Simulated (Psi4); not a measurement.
# SiH₂: single-point calculation

The run: single-point calculation of SiH₂. Method and program: FNO-QCISD(T)/aug-cc-pVDZ, RHF (Psi4 1.11).

The geometry comes from this level: GFN2-xTB.

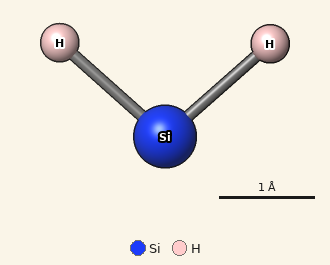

Figure 1. The structure (ball-and-stick view, seen on its broad side).

## The input (calc.py)
```python
import psi4

psi4.set_memory('1600 MB')
psi4.set_num_threads(1)
psi4.core.set_output_file('h2si.out', False)

with open('h2si.xyz') as f:
    atoms = ''.join(f.readlines()[2:])
mol = psi4.geometry('0 1\n' + atoms + 'symmetry c1')

psi4.set_options(dict(scf_type='pk', freeze_core=True, occ_tolerance=1e-06, df_scf_guess=False, guess='modhuckel', maxiter=100))

e_tot, wfn = psi4.energy('fno-qcisd(t)/aug-cc-pVDZ', return_wfn=True)
print(f'fno-qcisd(t)/aug-cc-pVDZ energy: {e_tot:.10f} Eh')
```

## File h2si.xyz
```
3
H2Si
Si     0.005220    -0.008160    -0.655700
H      1.110230    -0.020010     0.337410
H     -1.115450     0.028170     0.318290
```

Command:
```bash
python calc.py
```

## Log
```
=> Loading Basis Set <=

    Name: AUG-CC-PVDZ
    Role: ORBITAL
    Keyword: BASIS

         ---------------------------------------------------------
                                   SCF
                              RHF Reference
                        1 Threads,   1525 MiB Core
         ---------------------------------------------------------

  ==> Geometry <==

    Molecular point group: c1
    Full point group: Cs

    Geometry (in Angstrom), charge = 0, multiplicity = 1:

       Center              X                  Y                   Z               Mass
    ------------   -----------------  -----------------  -----------------  -----------------
         SI          -0.000543979749    -0.066104417894     0.000000000000    27.976926534650
         H           -1.105550346278     0.927080320525     0.000000000000     1.007825032230
         H            1.120651064146     0.907958881613    -0.000000000000     1.007825032230

  Running in c1 symmetry.

  Rotational constants: A =      9.26633  B =      6.74963  C =      3.90512 [cm^-1]
  Rotational constants: A = 277797.53343  B = 202348.95066  C = 117072.68771 [MHz]
  Nuclear repulsion =   10.212188844427164

  Charge       = 0
  Multiplicity = 1
  Electrons    = 16
  Nalpha       = 8
  Nbeta        = 8

  ==> Algorithm <==

  SCF Algorithm Type is PK.
  DIIS enabled.
  MOM disabled.
  Fractional occupation disabled.
  Guess Type is MODHUCKEL.
  Energy threshold   = 1.00e-08
  Density threshold  = 1.00e-08
  Integral threshold = 1.00e-12

  ==> Primary Basis <==

  Basis Set: AUG-CC-PVDZ
    Blend: AUG-CC-PVDZ
    Number of shells: 21
    Number of basis functions: 45
    Number of Cartesian functions: 47
    Spherical Harmonics?: true
    Max angular momentum: 2

  ==> Integral Setup <==

  Using in-core PK algorithm.
   Calculation information:
      Number of atoms:                   3
      Number of AO shells:              21
      Number of primitives:             67
      Number of atomic orbitals:        47
      Number of basis functions:        45

      Integral cutoff                 1.00e-12
      Number of threads:                 1

  Performing in-core PK
  Using 1072260 doubles for integral storage.
  We computed 26796 shell quartets total.
  Whereas there are 26796 unique shell quartets.

  ==> DiskJK: Disk-Based J/K Matrices <==

    J tasked:                  Yes
    K tasked:                  Yes
    wK tasked:                  No
    Memory [MiB]:             1144
    Schwarz Cutoff:          1E-12

  Minimum eigenvalue in the overlap matrix is 1.3124049625E-03.
  Reciprocal condition number of the overlap matrix is 2.3792418379E-04.
    Using symmetric orthogonalization.

  ==> Pre-Iterations <==

   -------------------------------------------------------
    Irrep   Nso     Nmo     Nalpha   Nbeta   Ndocc  Nsocc
   -------------------------------------------------------
     A         45      45       8       8       8       0
   -------------------------------------------------------
    Total      45      45       8       8       8       0
   -------------------------------------------------------

  ==> Iterations <==

                        Total Energy        Delta E     RMS |[F,P]|

   @RHF iter   1:  -289.75835815585498   -2.89758e+02   1.38358e-02 ADIIS/DIIS
   @RHF iter   2:  -290.00919476614609   -2.50837e-01   1.68924e-03 ADIIS/DIIS
   @RHF iter   3:  -290.01693492501045   -7.74016e-03   4.94023e-04 ADIIS/DIIS
   @RHF iter   4:  -290.01803660661994   -1.10168e-03   1.29020e-04 ADIIS/DIIS
   @RHF iter   5:  -290.01812759578718   -9.09892e-05   1.75088e-05 DIIS
   @RHF iter   6:  -290.01812917332359   -1.57754e-06   2.55773e-06 DIIS
   @RHF iter   7:  -290.01812920362994   -3.03064e-08   4.29843e-07 DIIS
   @RHF iter   8:  -290.01812920464016   -1.01022e-09   9.77155e-08 DIIS
   @RHF iter   9:  -290.01812920470292   -6.27551e-11   1.37546e-08 DIIS
   @RHF iter  10:  -290.01812920470456   -1.64846e-12   1.37676e-09 DIIS
  Energy and wave function converged.

  ==> Post-Iterations <==

    Orbital Energies [Eh]
    ---------------------

    Doubly Occupied:

       1A    -68.803320     2A     -6.148396     3A     -4.252105
       4A     -4.250006     5A     -4.248857     6A     -0.683336
       7A     -0.472419     8A     -0.330310

    Virtual:

       9A     -0.002924    10A      0.043442    11A      0.062429
      12A      0.072149    13A      0.090730    14A      0.093384
      15A      0.146410    16A      0.189622    17A      0.203518
      18A      0.214761    19A      0.216231    20A      0.218322
      21A      0.356549    22A      0.358178    23A      0.364824
      24A      0.391055    25A      0.453167    26A      0.469280
      27A      0.475656    28A      0.489801    29A      0.558264
      30A      0.631006    31A      0.656164    32A      0.707631
      33A      0.712407    34A      0.715993    35A      0.760410
      36A      0.928733    37A      0.982592    38A      1.131464
      39A      1.327182    40A      1.814699    41A      1.911429
      42A      1.945247    43A      2.041872    44A      2.237557
      45A      2.241772

    Final Occupation by Irrep:
              A
    DOCC [     8 ]
    NA   [     8 ]
    NB   [     8 ]

  @RHF Final Energy:  -290.01812920470456

   => Energetics <=

    Nuclear Repulsion Energy =             10.2121888444271640
    One-Electron Energy =                -422.0831395816277336
    Two-Electron Energy =                 121.8528215324960229
    Total Energy =                       -290.0181292047045645

Computation Completed

Properties will be evaluated at   0.000000,   0.000000,   0.000000 [a0]

Properties computed using the SCF density matrix

 Multipole Moments:

 ------------------------------------------------------------------------------------
     Multipole            Electronic (a.u.)      Nuclear  (a.u.)        Total (a.u.)
 ------------------------------------------------------------------------------------

 L = 1.  Multiply by 2.5417464519 to convert [e a0] to [Debye]
 Dipole X            :         -0.0118158            0.0141446            0.0023288
 Dipole Y            :         -1.4902155            1.7188521            0.2286366
 Dipole Z            :         -0.0000000            0.0000000           -0.0000000
 Magnitude           :                                                    0.2286485

 ------------------------------------------------------------------------------------

	total time  =          1 seconds =       0.02 minutes
 MINTS: Wrapper to libmints.

   Calculation information:
      Number of threads:                 1
      Number of atoms:                   3
      Number of AO shells:              21
      Number of SO shells:              21
      Number of primitives:             67
      Number of atomic orbitals:        47
      Number of basis functions:        45

      Number of irreps:                  1
      Integral cutoff                 1.00e-12
      Number of functions per irrep: [  45 ]

 OEINTS: Overlap, kinetic, potential, dipole, and quadrupole integrals
         stored in file 35.

      Computing two-electron integrals...done
      Computed 254132 non-zero two-electron integrals.
        Stored in file 33.

        *******************************************************
        *                                                     *
        *               Frozen Natural Orbitals               *
        *                                                     *
        *******************************************************

        ==> Transform (OV|OV) integrals <==

	Presorting SO-basis two-electron integrals.
	Sorting File: SO Ints (nn|nn) nbuckets = 1
	Constructing frozen core operators
	Starting first half-transformation.
	Sorting half-transformed integrals.
	First half integral transformation complete.
	Starting second half-transformation.
	Two-electron integral transformation complete.

        ==> Build MP2 amplitudes, OPDM, and NOs <==

        OS MP2 correlation energy:            -0.082343732106
        SS MP2 correlation energy:            -0.009810851121
        MP2 correlation energy:               -0.092154583227
      * MP2 total energy:                   -290.110283787931

        Cutoff for significant NO occupancy: 1.000e-06

        No. virtuals per irrep (original):  [  37 ]
        No. virtuals per irrep (truncated): [  36 ]

        Retaining 36 of 37 virtual orbitals.

	total time  =          0 seconds =       0.00 minutes

        ==> Transform all two-electron integrals <==

	Presorting SO-basis two-electron integrals.
	Sorting File: SO Ints (nn|nn) nbuckets = 1
	Constructing frozen core operators
	Starting first half-transformation.
	Sorting half-transformed integrals.
	First half integral transformation complete.
	Starting second half-transformation.
	Two-electron integral transformation complete.

	total time  =          0 seconds =       0.00 minutes

        **********************************************************
        *                                                        *
        *                   CCSD Integral Sort                   *
        *                                                        *
        **********************************************************

        CC integral sort will use                     20.30 mb

        Number of (ab|cd) temporary files:                2
        Number of (ab|ci) temporary files:                3
        Starting temporary file number:                 270

        Initial sort........done.

        Sort (IJ|KL)........done.
        Sort (IJ|KA) 1/2....done.
        Sort (IJ|KA) 2/2....done.
        Sort (IA|JB)........done.
        Sort (IJ|AB)........done.
        Sort (IA|BC) 1/3....done.
        Sort (IA|BC) 2/3....done.
        Sort (IA|BC) 3/3....done.
        Sort (AB|CD) 1/2....done.
        Sort (AB|CD) 2/2....done.

	total time  =          0 seconds =       0.00 minutes

        *****************************************************
        *                                                   *
        *                       QCISD                       *
        *                                                   *
        *****************************************************

  ==> Input parameters <==

        Freeze core orbitals?                 yes
        Use frozen natural orbitals?          yes
        r_convergence:                  1.000e-07
        e_convergence:                  1.000e-06
        Number of DIIS vectors:                 8
        Number of frozen core orbitals:         5
        Number of active occupied orbitals:     3
        Number of active virtual orbitals:     36
        Number of frozen virtual orbitals:      1

  ==> Memory <==

        available memory =                           1525.88 mb
        minimum memory requirements for QCISD =         0.29 mb
        (T) algorithm:                                  0.19 mb (low-memory)
        memory requirements for QCISD(T) =              0.19 mb

  ==> Define tiling <==

        v(ab,cd) diagrams will be evaluated in   1 blocks.
        v(ab,ci) diagrams will be evaluated in   1 blocks over ov2.
        v(ab,ci) diagrams will be evaluated in   1 blocks over ov.

  Allocate cpu memory (     3.67 mb).....done.
  Initialize cpu memory..................done.

  ==> MP4(SDQ) <==

        1st-order doubles amplitudes...............done.
        MP2 energy.................................done.
        MP3 energy.................................done.
        2nd-order singles and doubles amplitudes...done.
        MP4(SD)....................................done.
        MP4(Q).....................................done.

  Begin singles and doubles quadratic ci iterations

   Iter  DIIS          Energy       d(Energy)          |d(T)|     time
      0   0 1   -0.1179016524   -0.1179016524    0.0239375654        0
      1   1 1   -0.1195298168   -0.0016281644    0.0136307158        0
      2   2 1   -0.1212510840   -0.0017212672    0.0083448892        0
      3   3 1   -0.1210685051    0.0001825788    0.0018517252        0
      4   4 1   -0.1210935981   -0.0000250930    0.0004770055        0
      5   5 1   -0.1210958228   -0.0000022246    0.0001441542        0
      6   6 1   -0.1210922804    0.0000035423    0.0000475836        0
      7   7 1   -0.1210923748   -0.0000000944    0.0000143131        0
      8   8 1   -0.1210925686   -0.0000001938    0.0000048660        0
      9   8 2   -0.1210925061    0.0000000625    0.0000011407        1
     10   8 3   -0.1210924853    0.0000000208    0.0000003440        0
     11   8 4   -0.1210924923   -0.0000000070    0.0000001246        0
     12   8 5   -0.1210924982   -0.0000000059    0.0000000298        0

  QCISD iterations converged!

        T1 diagnostic:                         0.013707678627
        D1 diagnostic:                         0.028109580426

        OS MP2 FNO correction:                -0.000000392317
        SS MP2 FNO correction:                -0.000000038963
        MP2 FNO correction:                   -0.000000431281

        OS MP2 correlation energy:            -0.082343732106
        SS MP2 correlation energy:            -0.009810851121
        MP2 correlation energy:               -0.092154583227
      * MP2 total energy:                   -290.110283787931

        OS MP2.5 correlation energy:          -0.092607891697
        SS MP2.5 correlation energy:          -0.010500607503
        MP2.5 correlation energy:             -0.103108499200
      * MP2.5 total energy:                 -290.121237703904

        OS MP3 correlation energy:            -0.102872051288
        SS MP3 correlation energy:            -0.011190363885
        MP3 correlation energy:               -0.114062415173
      * MP3 total energy:                   -290.132191619877

        OS MP4(SDQ) correlation energy:       -0.108062690419
        SS MP4(SDQ) correlation energy:       -0.009554868337
        MP4(SDQ) correlation energy:          -0.119131779054
      * MP4(SDQ) total energy:              -290.137260983759

        OS QCISD correlation energy:          -0.110341976380
        SS QCISD correlation energy:          -0.010750953096
        QCISD correlation energy:             -0.121092929476
      * QCISD total energy:                 -290.139222134180

  Total time for QCISD iterations:       0.05 s (user)
                                         0.02 s (system)
                                            1 s (total)

  Time per iteration:                    0.00 s (user)
                                         0.00 s (system)
                                         0.08 s (total)

	total time  =          1 seconds =       0.02 minutes

        ==> Resort (ov|vv) integrals for low-memory (T) computation <==

        *******************************************************
        *                                                     *
        *                     QCISD(T)                        *
        *                                                     *
        *******************************************************

        Using low-memory algorithm.

        num_threads:                      1
        available memory:        1525.88 mb
        memory requirements:        0.19 mb

        Number of abc combinations: 8436

        Computing (T) correction...

        % complete  total time
              10.0         0 s
              20.0         0 s
              30.0         0 s
              40.0         0 s
              50.0         0 s
              60.0         0 s
              70.0         0 s
              80.0         0 s
              90.0         0 s

        (T) energy                             -0.002589969858

        QCISD(T) correlation energy            -0.123682899334
      * QCISD(T) total energy                -290.141812104038

	total time  =          0 seconds =       0.00 minutes
```

## Standard output
```
fno-qcisd(t)/aug-cc-pVDZ energy: -290.1418121040 Eh
```

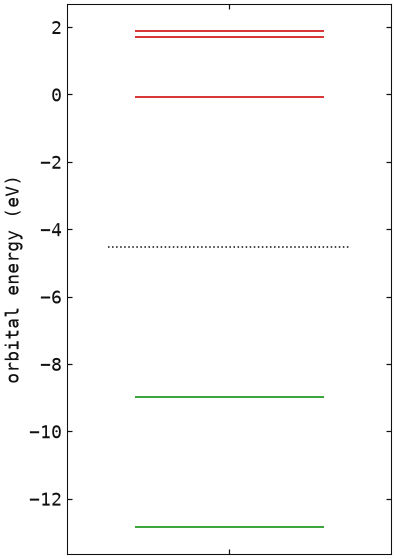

Figure 2. Orbital energies near the frontier (SCF reference); the dotted line parts filled from empty levels, and levels within 0.02 eV of each other stand side by side. Highest filled −8.99 eV, lowest empty −0.08 eV, 8.91 eV apart.

## Summary

| quantity | value |
| --- | --- |
| outcome | converged |
| total energy | −290.141812 hartree |
| SCF energy | −290.018129 hartree |
| MP2 energy | −290.110284 hartree |
| correlation energy | −0.123683 hartree |
| basis functions | 45 |
| T1 diagnostic | 0.014 |
| HOMO of the SCF reference | −8.99 eV |
| LUMO of the SCF reference | −0.08 eV |
| hardware | 1 thread of AMD EPYC (Zen 5), 24 GiB of memory available, shared host |
| wall time | 2.3 s |
| peak memory | 0.27 GiB |

## Notes

Settings chosen away from the usual ones: df_scf_guess set to false; guess set to modhuckel.
